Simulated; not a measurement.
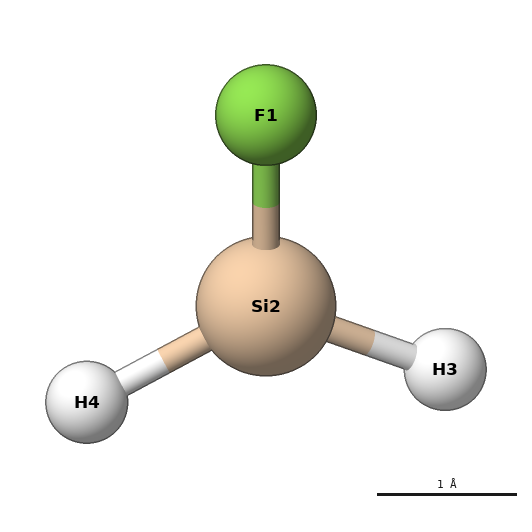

Atoms carry their numbers in the input. The species has charge +1 and is a spin singlet. Computed geometry: PBE0-D4/def2-TZVP optimisation. No frequency run is at hand to confirm it as a minimum.

Which atoms are bonded, and how long are the bonds?

```
  bond  length (Å)   order
F1–Si2       1.537  single
Si2–H3       1.469  single
Si2–H4       1.469  single
```

Cost: the PBE0-D4/def2-TZVP relaxation behind this (4 atoms in its input) took 2.7 s on 2 threads of Arm Neoverse V2. The host was shared with other jobs. The program was a development build.
